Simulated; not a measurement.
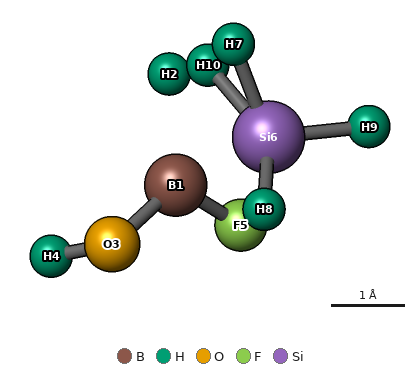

Fig. 1: The input geometry (ball-and-stick view, seen at a tilt; atoms are numbered from 1 in the order of the input).

**BSiH6OF: geometry relaxation**

System: BSiH6OF.
Method: RKS PBE0/def2-SVP.

The input holds or restrains some coordinates. It belongs to a series of runs on one base structure; here: pulled along the bonds that form and break, towards end A. Figures and captions count atoms from 1; the log counts them from 0 in places.

## Output
```
The last accepted step is kept in [file] (removed where the run ends without a failure and the disk answers)
Engine: dft, aarch64-unknown-linux-gnu
Functional definition: PBE0
  parameter a = 0.25
  parameter kappa = 0.804
  parameter beta = 0.06672455060314922
  exchange = (1 - a)*pbe_x(kappa = kappa, mu = beta*pi^2/3) + a*exact_x
  correlation = pbe_c(beta = beta)
946 factors; integrals over basis functions are off by at most 4.8e-4 eV
mean field evaluation 1: about -13392.7641 eV, gradient 4.6e1 eV
mean field evaluation 2: about -13385.4612 eV, gradient 7.7e1 eV
mean field evaluation 4: about -13396.6127 eV, gradient 2.9e0 eV
mean field evaluation 8: about -13396.6752 eV, gradient 9.0e-2 eV
mean field evaluation 16: about -13396.6753 eV, gradient 5.5e-5 eV
mean field -13396.67528649 eV, -492.3187361857 hartree, gradient 5.5e-5 eV, S^2 0.000000; 0 other end points of the search recorded, 0 dependent functions left out
the calculation of the forces begins
reference -13396.67531222 eV, -492.3187371314 hartree; 21, 21 occupied and 69, 69 virtual orbitals, 946 factors
relax step   1: F+E_penalty+E_count = -13396.67528649 eV  Δ(F+E_penalty+E_count) = +0.000e0 eV  max|allowed force component| = 4.640e0 eV/Å  E_restraint = 28.56519952 eV  max|allowed force component, restraints' pulls added| = 3.293e1 eV/Å  Δτ_max = 0.0000 Å  (27 SCF iters, accepted)
  distance B 0 - Si 5 = 2.2500 Å
  distance H 9 - H 1 = 0.8833 Å
  distance B 0 - H 1 = 1.5400 Å
  distance H 9 - Si 5 = 1.5935 Å
these checks for a lower state are left out or cut short: starts, cluster_reference, orbital_swaps, neighbouring_geometries, increment
948 factors; integrals over basis functions are off by at most 8.3e-4 eV
mean field -13397.42425200 eV, -492.3462601608 hartree, gradient 1.4e-5 eV, S^2 0.000000; 0 other end points of the search recorded, 0 dependent functions left out
[... from here on the field's lines of each further geometry are left out, up to the last ...]
relax step   2: F+E_penalty+E_count = -13397.42425200 eV  Δ(F+E_penalty+E_count) = -7.490e-1 eV  max|allowed force component| = 2.861e0 eV/Å  E_restraint = 13.65815662 eV  max|allowed force component, restraints' pulls added| = 2.160e1 eV/Å  Δτ_max = 0.1949 Å  (35 SCF iters, accepted)
relax step   3: F+E_penalty+E_count = -13398.17505680 eV  Δ(F+E_penalty+E_count) = -7.508e-1 eV  max|allowed force component| = 2.347e0 eV/Å  E_restraint = 3.79012930 eV  max|allowed force component, restraints' pulls added| = 1.144e1 eV/Å  Δτ_max = 0.1949 Å  (34 SCF iters, accepted)
relax step   4: F+E_penalty+E_count = -13399.02395881 eV  Δ(F+E_penalty+E_count) = -8.489e-1 eV  max|allowed force component| = 2.904e0 eV/Å  E_restraint = 0.40064402 eV  max|allowed force component, restraints' pulls added| = 4.135e0 eV/Å  Δτ_max = 0.1913 Å  (28 SCF iters, accepted)
relax step   5: F+E_penalty+E_count = -13400.11718451 eV  Δ(F+E_penalty+E_count) = -1.093e0 eV  max|allowed force component| = 1.920e0 eV/Å  E_restraint = 0.07323692 eV  max|allowed force component, restraints' pulls added| = 1.920e0 eV/Å  Δτ_max = 0.1949 Å  (28 SCF iters, accepted)
relax step   6: F+E_penalty+E_count = -13400.92719035 eV  Δ(F+E_penalty+E_count) = -8.100e-1 eV  max|allowed force component| = 1.273e0 eV/Å  E_restraint = 0.03954124 eV  max|allowed force component, restraints' pulls added| = 1.273e0 eV/Å  Δτ_max = 0.1974 Å  (28 SCF iters, accepted)
relax step   7: F+E_penalty+E_count = -13401.42006885 eV  Δ(F+E_penalty+E_count) = -4.929e-1 eV  max|allowed force component| = 6.363e-1 eV/Å  E_restraint = 0.02151143 eV  max|allowed force component, restraints' pulls added| = 5.664e-1 eV/Å  Δτ_max = 0.1998 Å  (27 SCF iters, accepted)
relax step   8: F+E_penalty+E_count = -13401.63585404 eV  Δ(F+E_penalty+E_count) = -2.158e-1 eV  max|allowed force component| = 1.028e0 eV/Å  E_restraint = 0.01487096 eV  max|allowed force component, restraints' pulls added| = 1.028e0 eV/Å  Δτ_max = 0.2000 Å  (26 SCF iters, accepted)
relax step   9: F+E_penalty+E_count = -13401.74878533 eV  Δ(F+E_penalty+E_count) = -1.129e-1 eV  max|allowed force component| = 5.289e-1 eV/Å  E_restraint = 0.01086202 eV  max|allowed force component, restraints' pulls added| = 2.577e-1 eV/Å  Δτ_max = 0.2000 Å  (28 SCF iters, accepted)
relax step  10: F+E_penalty+E_count = -13401.75029313 eV  Δ(F+E_penalty+E_count) = -1.508e-3 eV  max|allowed force component| = 6.342e-1 eV/Å  E_restraint = 0.00805454 eV  max|allowed force component, restraints' pulls added| = 3.720e-1 eV/Å  Δτ_max = 0.0969 Å  (27 SCF iters, accepted)
relax step  11: F+E_penalty+E_count = -13401.75516125 eV  Δ(F+E_penalty+E_count) = -4.868e-3 eV  max|allowed force component| = 6.627e-1 eV/Å  E_restraint = 0.00722988 eV  max|allowed force component, restraints' pulls added| = 4.209e-1 eV/Å  Δτ_max = 0.0606 Å  (29 SCF iters, accepted)
relax step  12: F+E_penalty+E_count = -13401.77295061 eV  Δ(F+E_penalty+E_count) = -1.779e-2 eV  max|allowed force component| = 6.985e-1 eV/Å  E_restraint = 0.00881369 eV  max|allowed force component, restraints' pulls added| = 1.597e-1 eV/Å  Δτ_max = 0.1189 Å  (29 SCF iters, accepted)
the calculation of the forces begins
reference -13401.77722317 eV, -492.5062289008 hartree; 21, 21 occupied and 69, 69 virtual orbitals, 946 factors
relax step  13: F+E_penalty+E_count = -13401.77719617 eV  Δ(F+E_penalty+E_count) = -4.246e-3 eV  max|allowed force component| = 6.056e-1 eV/Å  E_restraint = 0.00881976 eV  max|allowed force component, restraints' pulls added| = 1.373e-1 eV/Å  Δτ_max = 0.0704 Å  (28 SCF iters, accepted)
```

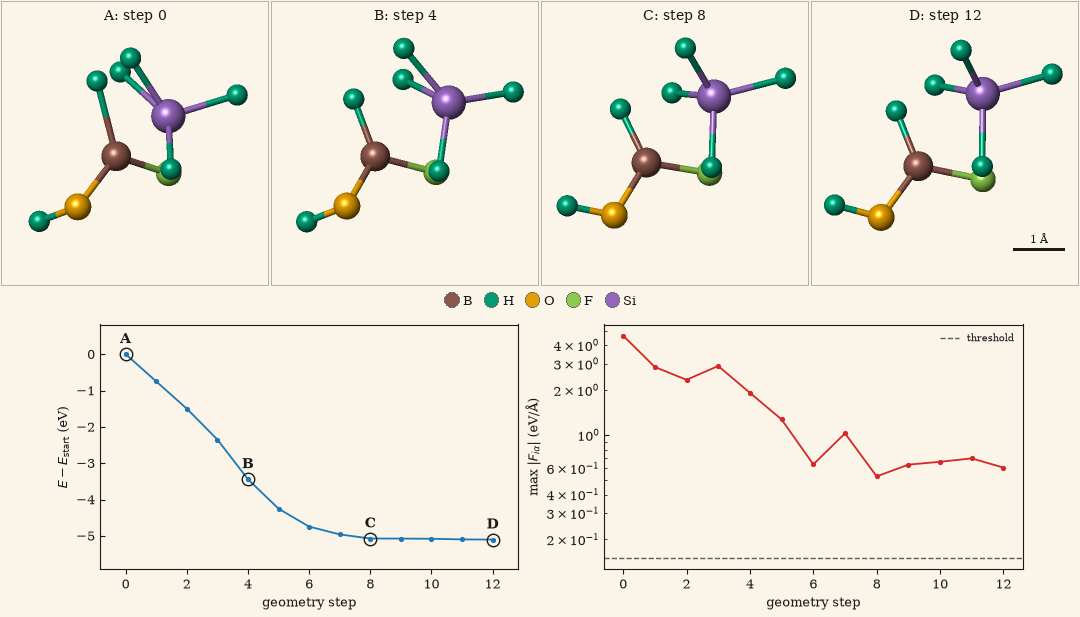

Fig. 2: Frames of the restrained relaxation (ball-and-stick view, seen at a tilt) above the curves, on which the letters mark them (the first geometry is step 0 here and step 1 in the log).

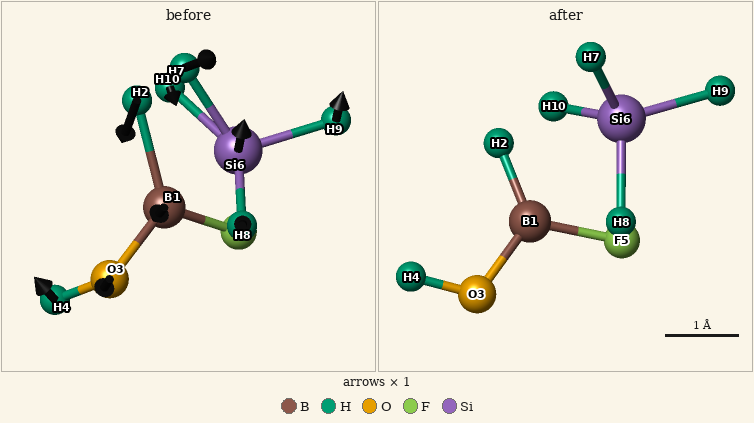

Fig. 3: Before (left) and after (right) the restrained relaxation, at one scale (ball-and-stick view, seen at a tilt). The black arrows give the displacements, at true length. The energy falls by 5.102 eV in 12 geometry steps. Largest force component: 4.6 eV/Å at the start, 0.61 eV/Å at the end. The largest move after the best rigid fit is that of H7, 1.03 Å. Largest moves by element: H 1.03 Å, O 0.56 Å, Si 0.54 Å, B 0.45 Å, F 0.19 Å. Among the contacts that change: B1–H2 1.540 → 1.195 Å, Si6–H10 1.594 → 1.475 Å, B1–O3 1.410 → 1.348 Å, O3–H4 1.010 → 0.962 Å. New bonds form: B1–H2 (1.54 → 1.20 Å). Among the angles that change: H7–Si6–H10 58.5° → 109.4°, H8–Si6–H10 145.5° → 109.1°, H9–Si6–H10 105.1° → 109.4°. (Atoms are counted from 1 in the order of the input.)

```
  distance B 0 - Si 5 = 3.1577 Å
  distance H 9 - H 1 = 1.8764 Å
  distance B 0 - H 1 = 1.1955 Å
  distance H 9 - Si 5 = 1.4752 Å
946 factors; integrals over basis functions are off by at most 8.0e-4 eV
mean field -13401.77719617 eV, -492.5062279086 hartree, gradient 6.6e-6 eV, S^2 0.000000; 1 other end points of the search recorded, 0 dependent functions left out
the calculation of the forces begins
reference -13401.77722317 eV, -492.5062289008 hartree; 21, 21 occupied and 69, 69 virtual orbitals, 946 factors
Total energy: -13401.77722317 eV, -492.5062289008 hartree
Atom 0 at    -0.046943    -0.403673    -0.183369 Å, force     0.138967    -0.140250    -0.316327 eV/Å
Atom 1 at    -0.137157    -0.784631     0.946205 Å, force    -0.088386    -0.515131     0.032725 eV/Å
Atom 2 at     1.074127    -0.500562    -0.926290 Å, force    -0.037358    -0.022335     0.096237 eV/Å
Atom 3 at     1.801028    -0.914566    -0.451585 Å, force    -0.009570    -0.004703    -0.024095 eV/Å
Atom 4 at    -1.105591     0.135455    -0.773763 Å, force    -0.069548     0.038170     0.012689 eV/Å
Atom 5 at     0.101683     2.460687     1.137285 Å, force    -0.000038     0.605599    -0.019534 eV/Å
Atom 6 at     0.882871     3.179191     2.187187 Å, force     0.006257     0.016100     0.015921 eV/Å
Atom 7 at     0.727912     2.703637    -0.195135 Å, force    -0.002551    -0.007540     0.004991 eV/Å
Atom 8 at    -1.306438     2.947883     1.134201 Å, force    -0.020135     0.005728     0.002325 eV/Å
Atom 9 at     0.117508     1.012978     1.420163 Å, force     0.082361     0.024361     0.195067 eV/Å
Dipole moment:     0.363952    -0.203996     0.284863 e Å
```

## Trajectory as extended XYZ (Å, eV, eV/Å), 13 frames, from step=1 to step=13
```
10
Properties=species:S:1:pos:R:3:forces:R:3 step=1 energy=-13396.67529
B     0.0000    0.0000    0.0000    1.9170   4.6399   0.9996
H     0.0000    0.0000    1.5400   -0.3991  -4.0332  -0.2852
O     1.2211    0.0000   -0.7050    0.1516  -3.1885   1.0322
H     1.5209   -0.9519   -0.8599   -0.3484   1.7251   0.1877
F    -1.1431    0.0000   -0.6600   -1.6404  -1.4399   0.2645
Si    0.1008    2.1328    0.7095   -0.4316   1.9457  -2.9102
H     0.6771    2.1737    2.0503    0.3393   0.3107   1.2806
H     0.9351    2.9107   -0.2019    0.6139   0.5228  -0.1948
H    -1.2441    2.7001    0.7410   -0.6238   0.4927   0.3477
H     0.0412    0.8710    1.6809    0.4215  -0.9756  -0.7221
10
Properties=species:S:1:pos:R:3:forces:R:3 step=2 energy=-13397.42425
B     0.0010   -0.1134    0.0154    0.9952   0.9611   2.7193
H    -0.0100   -0.1736    1.4519   -0.2316  -2.8608  -2.7801
O     1.2178   -0.0226   -0.6912   -0.6290  -1.5903   0.4626
H     1.5239   -0.9464   -0.8622   -0.0529   1.0819   0.2789
F    -1.1511   -0.0151   -0.6527   -0.3150  -0.3473   0.2875
Si    0.1046    2.2764    0.7505   -0.5774   0.4643   0.1487
H     0.6829    2.1801    2.0687    0.7838   1.5767   1.8038
H     0.9458    2.9234   -0.2085    0.9065   0.0733  -0.7083
H    -1.2580    2.7112    0.7451   -1.0335   0.7437   0.2269
H     0.0523    1.0165    1.6778    0.1540  -0.1026  -2.4393
10
Properties=species:S:1:pos:R:3:forces:R:3 step=3 energy=-13398.17506
B     0.0003   -0.2736    0.0491    0.3768   2.2961   0.3595
H    -0.0185   -0.3260    1.3309   -0.1874  -1.9667  -1.8675
O     1.2001   -0.0333   -0.6845   -1.3498  -1.7526   0.8013
H     1.5274   -0.9349   -0.8594    0.4432   0.5318  -0.0258
F    -1.1428   -0.0091   -0.6449    0.6187  -0.7841   0.7562
Si    0.1037    2.3995    0.8143   -0.1739   0.1300   0.4051
H     0.6964    2.2098    2.0963    1.1952   2.3474   2.1991
H     0.9553    2.9159   -0.2176    0.7097  -0.2620  -0.7608
H    -1.2728    2.7206    0.7471   -1.3326   0.8310   0.1499
H     0.0598    1.1674    1.6637   -0.2999  -1.3710  -2.0170
10
Properties=species:S:1:pos:R:3:forces:R:3 step=4 energy=-13399.02396
B     0.0000   -0.3585    0.0425    0.0672   2.9045  -1.5324
H    -0.0279   -0.4878    1.2291   -0.1677  -1.5014  -0.0517
O     1.1766   -0.0692   -0.6879   -1.3436  -1.4700   0.7804
H     1.5459   -0.9435   -0.8596    0.6957   0.0872  -0.1216
F    -1.1384   -0.0397   -0.6431    0.7256  -0.8738   0.8740
Si    0.1074    2.5317    0.8991    0.0795  -0.2791   0.1562
H     0.7419    2.3269    2.1750    0.9390   2.3326   1.6620
H     0.9667    2.8897   -0.2368    0.1809  -0.3456  -0.1901
H    -1.3074    2.7509    0.7542   -0.8187   0.8066   0.1508
H     0.0442    1.2359    1.6225   -0.3579  -1.6610  -1.7275
10
Properties=species:S:1:pos:R:3:forces:R:3 step=5 energy=-13400.11718
B    -0.0011   -0.3555    0.0176   -0.0676   1.6063  -0.3779
H    -0.0347   -0.6222    1.1988   -0.0889  -1.0059  -0.4471
O     1.1586   -0.1078   -0.7000   -0.7513  -0.9320   0.2608
H     1.5754   -0.9621   -0.8548    0.5357   0.1009   0.0331
F    -1.1473   -0.0783   -0.6373    0.3739  -0.3975   0.5331
Si    0.1117    2.5917    0.9617    0.1386  -1.1834   0.2923
H     0.7838    2.4971    2.2605    0.4159   1.9202   0.8034
H     0.9636    2.8667   -0.2276   -0.0392  -0.1147   0.1382
H    -1.3240    2.8093    0.7758   -0.3429   0.8177   0.1843
H     0.0231    1.1976    1.5002   -0.1740  -0.8117  -1.4202
10
Properties=species:S:1:pos:R:3:forces:R:3 step=6 energy=-13400.92719
B    -0.0070   -0.3731    0.0018   -0.0940   0.8046   0.1441
H    -0.0380   -0.7301    1.1573   -0.0327  -0.7884  -0.3321
O     1.1357   -0.1487   -0.7137   -0.2376  -0.6712  -0.2175
H     1.6163   -0.9747   -0.8362    0.3656   0.1929   0.1821
F    -1.1599   -0.0989   -0.6138    0.0047  -0.1004   0.1783
Si    0.1134    2.5772    1.0055    0.0551  -1.0776   0.3586
H     0.8051    2.6838    2.3207   -0.0135   1.2732   0.0974
H     0.9537    2.8708   -0.1955   -0.0744   0.0046   0.2034
H    -1.3245    2.9005    0.8089    0.0736   0.6071   0.2231
H     0.0144    1.1296    1.3601   -0.0467  -0.2449  -0.8375
10
Properties=species:S:1:pos:R:3:forces:R:3 step=7 energy=-13401.42007
B     0.0005   -0.3951   -0.0300    0.1758   0.1759  -0.3171
H    -0.0090   -0.7928    1.1055   -0.0206  -0.6363  -0.1189
O     1.1324   -0.2481   -0.7870   -0.4660  -0.5664  -0.0941
H     1.6837   -1.0412   -0.7753    0.1488   0.3786   0.2904
F    -1.1651   -0.1131   -0.6164    0.1288   0.0759   0.1389
Si    0.0964    2.5416    1.0501   -0.0440  -0.1806   0.1811
H     0.7998    2.8507    2.3209    0.0144   0.5611   0.0695
H     0.9038    2.8972   -0.1503    0.0085  -0.0516   0.0411
H    -1.2924    3.0605    0.9242    0.0373   0.2468   0.1230
H    -0.0412    1.0769    1.2532    0.0170  -0.0033  -0.3138
10
Properties=species:S:1:pos:R:3:forces:R:3 step=8 energy=-13401.63585
B    -0.0162   -0.4115   -0.0774    0.1086  -0.0102  -0.2179
H    -0.0215   -0.8267    1.0470    0.0966  -0.6218   0.0038
O     1.0848   -0.3111   -0.8673    0.3255  -1.0276   0.1956
H     1.7793   -0.9593   -0.6199   -0.5690   0.8997  -0.0573
F    -1.1842   -0.0648   -0.6078   -0.0160   0.1180  -0.1356
Si    0.0936    2.5131    1.0730   -0.0172   0.1399   0.0883
H     0.8353    2.9198    2.3015   -0.0150   0.2622  -0.0274
H     0.8645    2.8313   -0.1629    0.0152   0.0091   0.0398
H    -1.2744    3.1006    0.9910    0.0513   0.1070   0.0782
H    -0.0524    1.0451    1.2177    0.0200   0.1238   0.0326
10
Properties=species:S:1:pos:R:3:forces:R:3 step=9 energy=-13401.74878
B    -0.0462   -0.4257   -0.1184    0.1396  -0.1922  -0.3061
H    -0.0649   -0.8521    0.9980   -0.0025  -0.5129   0.1059
O     1.0576   -0.4001   -0.8985   -0.2577  -0.0286   0.0184
H     1.8073   -0.8224   -0.4768    0.1870  -0.0076   0.0686
F    -1.1821   -0.0193   -0.6674   -0.1225   0.0797  -0.1198
Si    0.1053    2.4791    1.0909    0.0245   0.5289   0.0383
H     0.8818    2.9990    2.2620   -0.0460   0.0252  -0.0853
H     0.8192    2.7881   -0.1832    0.0083   0.0051   0.0388
H    -1.2618    3.0777    1.0586    0.0361   0.0004   0.0367
H    -0.0071    1.0119    1.2299    0.0333   0.1018   0.2044
10
Properties=species:S:1:pos:R:3:forces:R:3 step=10 energy=-13401.75029
B    -0.0770   -0.4308   -0.1366    0.3713  -0.2947  -0.2976
H    -0.1500   -0.8351    0.9841   -0.0899  -0.4816   0.1189
O     1.0509   -0.4456   -0.8756    0.0171   0.1230  -0.2093
H     1.8648   -0.7615   -0.4733   -0.2534  -0.0460   0.1796
F    -1.1688    0.0082   -0.7492   -0.0938   0.0490   0.0149
Si    0.1140    2.4613    1.1071    0.0380   0.6342   0.0363
H     0.9099    3.0694    2.2186   -0.0183  -0.0053  -0.0342
H     0.7871    2.7347   -0.1958   -0.0048  -0.0030   0.0018
H    -1.2628    3.0332    1.1021   -0.0048  -0.0007   0.0008
H     0.0408    1.0027    1.3136    0.0385   0.0251   0.1887
10
Properties=species:S:1:pos:R:3:forces:R:3 step=11 energy=-13401.75516
B    -0.0655   -0.4438   -0.1462    0.0768   0.2745  -0.1774
H    -0.1126   -0.8460    0.9779   -0.1062  -0.6351   0.0434
O     1.0607   -0.4014   -0.8830    0.2287  -0.2796   0.0211
H     1.8255   -0.7966   -0.4433   -0.2432   0.1207  -0.1053
F    -1.1659    0.0448   -0.7112   -0.0086  -0.1388  -0.0278
Si    0.1071    2.4534    1.0962    0.0601   0.6627   0.0625
H     0.9000    3.0550    2.2144   -0.0223  -0.0035  -0.0366
H     0.7878    2.7417   -0.2000   -0.0170  -0.0206   0.0060
H    -1.2669    3.0349    1.0926    0.0046  -0.0303  -0.0008
H     0.0389    0.9943    1.2976    0.0270   0.0499   0.2149
10
Properties=species:S:1:pos:R:3:forces:R:3 step=12 energy=-13401.77295
B    -0.0604   -0.4139   -0.1825   -0.0523  -0.1671  -0.1042
H    -0.1437   -0.8015    0.9466   -0.1023  -0.5074   0.0234
O     1.0714   -0.4632   -0.9041    0.0603   0.0105  -0.1371
H     1.8078   -0.8515   -0.4255    0.0371  -0.0261   0.0231
F    -1.1405    0.0747   -0.7803    0.0070   0.0410   0.0014
Si    0.1105    2.4536    1.1248   -0.0004   0.6985   0.0383
H     0.9021    3.1422    2.1893   -0.0042   0.0056  -0.0015
H     0.7444    2.7193   -0.1999   -0.0137  -0.0420   0.0037
H    -1.2888    2.9728    1.1316    0.0146  -0.0292  -0.0027
H     0.1062    1.0038    1.3952    0.0539   0.0163   0.1557
10
Properties=species:S:1:pos:R:3:forces:R:3 step=13 energy=-13401.77720
B    -0.0469   -0.4037   -0.1834    0.1390  -0.1403  -0.3163
H    -0.1372   -0.7846    0.9462   -0.0884  -0.5151   0.0327
O     1.0741   -0.5006   -0.9263   -0.0374  -0.0223   0.0962
H     1.8010   -0.9146   -0.4516   -0.0096  -0.0047  -0.0241
F    -1.1056    0.1355   -0.7738   -0.0695   0.0382   0.0127
Si    0.1017    2.4607    1.1373    0.0000   0.6056  -0.0195
H     0.8829    3.1792    2.1872    0.0063   0.0161   0.0159
H     0.7279    2.7036   -0.1951   -0.0026  -0.0075   0.0050
H    -1.3064    2.9479    1.1342   -0.0201   0.0057   0.0023
H     0.1175    1.0130    1.4202    0.0824   0.0244   0.1951
```

This output came from the following input.

## The input
```yaml
crystal:
  periodic: [false, false, false]
  atoms:
    - { symbol: B, position_ang: [0.0, 0.0, 0.0] }
    - { symbol: H, position_ang: [0.0, 0.0, 1.54] }
    - { symbol: O, position_ang: [1.2211, 0.0, -0.705] }
    - { symbol: H, position_ang: [1.5209, -0.9519, -0.8599] }
    - { symbol: F, position_ang: [-1.1431, 0.0, -0.66] }
    - { symbol: Si, position_ang: [0.1008, 2.1328, 0.7095] }
    - { symbol: H, position_ang: [0.6771, 2.1737, 2.0503] }
    - { symbol: H, position_ang: [0.9351, 2.9107, -0.2019] }
    - { symbol: H, position_ang: [-1.2441, 2.7001, 0.741] }
    - { symbol: H, position_ang: [0.0412, 0.871, 1.6809] }
basis:
  gaussian: { orbitals: def2-SVP }
hamiltonian:
  xc: pbe0
relax:
  f_tol: 0.15
  max_steps: 25
  restrain:
    - { distance: [0, 5], at: 3.15, k: 30.0 }
    - { distance: [9, 1], at: 1.86, k: 30.0 }
    - { distance: [0, 1], at: 1.19, k: 30.0 }
    - { distance: [9, 5], at: 1.46, k: 30.0 }
```

Launch command:
```bash
dft run input.yaml --threads 2 --pin off --max-ram 3072MiB --backend cpu --events-out ev --progress --plain --runs-dir out
```

## Summary

```tsv
quantity	value
outcome	converged under the restraints of the input
total energy	−13401.7772 eV
mean-field energy	−13401.7772 eV
largest force (length of the vector) at the end, held atoms and coordinates included	0.606 eV/Å
hardware	2 threads of Arm Neoverse V1, 24 GiB of memory available, shared host
wall time	29 s (CPU time 56 s)
peak memory	0.17 GiB
```
